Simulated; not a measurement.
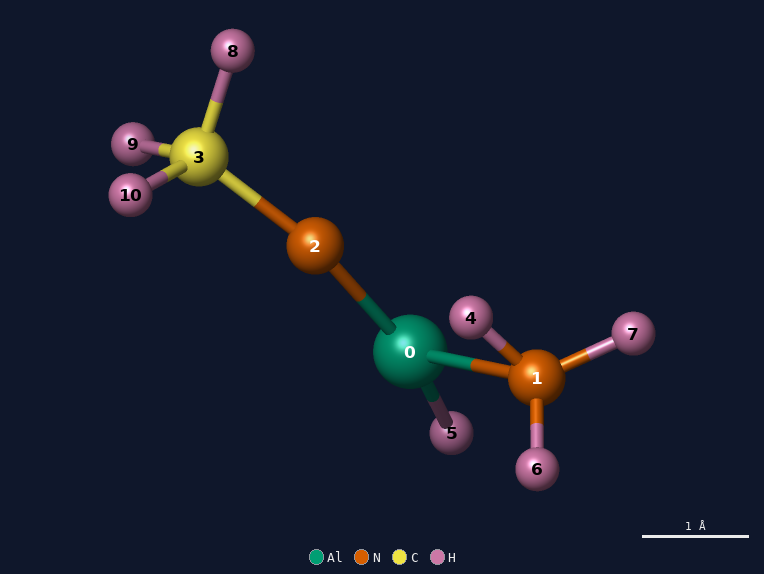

Starting geometry of the run. Atoms are numbered from 0, in the order of the input.

Input file:

```yaml
crystal:
  periodic: [false, false, false]
  atoms:
    - {symbol: Al, position_ang: [-0.132347, -0.794381, 1.070522]}
    - {symbol: N, position_ang: [1.613555, -1.050910, 0.085078]}
    - {symbol: N, position_ang: [-0.477568, 0.361804, -0.089062]}
    - {symbol: C, position_ang: [-1.352176, 1.323659, -0.613678]}
    - {symbol: H, position_ang: [1.231663, -0.396304, -0.433265]}
    - {symbol: H, position_ang: [-0.377949, -1.690624, 2.351294]}
    - {symbol: H, position_ang: [2.488727, -0.718055, 0.470139]}
    - {symbol: H, position_ang: [1.785656, -1.877062, -0.474384]}
    - {symbol: H, position_ang: [-1.613796, 1.090921, -1.659430]}
    - {symbol: H, position_ang: [-2.291904, 1.434075, -0.061475]}
    - {symbol: H, position_ang: [-0.874062, 2.316877, -0.645638]}
basis:
  gaussian: {orbitals: def2-TZVP}
hamiltonian: {xc: pbe0, dispersion: d4}
relax: {f_tol: 0.005, max_steps: 200}
```

It was started with:

```sh
dft run in.yaml --threads 4 --pin off --events-out ev --progress --plain --max-ram 9574MiB
```

What the program printed (its end):

```
1077 factors; their error is unknown
mean field -10721.30834886 eV, -394.0008146569 hartree, gradient 7.5e-6 eV, S^2 0.000000; 1 other end points of the search recorded, 0 dependent functions left out
the calculation of the forces begins
reference -10721.30838629 eV, -394.0008160323 hartree; 20, 20 occupied and 152, 152 virtual orbitals, 1077 factors
Total energy: -10721.45612231 eV, -394.0062452308 hartree
Atom 0 at    -0.096536    -0.739492     0.975943 Å, force     0.000304     0.000711    -0.001318 eV/Å
Atom 1 at     1.682524    -1.128676     0.129588 Å, force     0.000231     0.000805    -0.000725 eV/Å
Atom 2 at    -0.494908     0.429771    -0.157911 Å, force    -0.001005     0.000113     0.001053 eV/Å
Atom 3 at    -1.443851     1.380729    -0.615308 Å, force     0.001033    -0.000907     0.000190 eV/Å
Atom 4 at     1.440619    -0.407450    -0.572461 Å, force    -0.000052    -0.000306     0.000214 eV/Å
Atom 5 at    -0.304014    -1.656099     2.251026 Å, force    -0.000809     0.000200     0.000217 eV/Å
Atom 6 at     2.531657    -0.872060     0.620289 Å, force     0.000110    -0.000556    -0.000026 eV/Å
Atom 7 at     1.831473    -2.024042    -0.321850 Å, force     0.000331    -0.000037     0.000317 eV/Å
Atom 8 at    -1.760659     1.170529    -1.649342 Å, force    -0.000067     0.000118    -0.000248 eV/Å
Atom 9 at    -2.367956     1.450039    -0.020236 Å, force    -0.000122    -0.000341     0.000646 eV/Å
Atom 10 at    -1.018550     2.396751    -0.639635 Å, force     0.000046     0.000200    -0.000322 eV/Å
Dipole moment:     0.931685    -0.586363     0.024815 e Å
```

The PBE0-D4/def2-TZVP run behind this (11 atoms in its input) took 18 s (wall time) on 4 threads of Arm Neoverse V1. The host was shared, and the program was a development build.
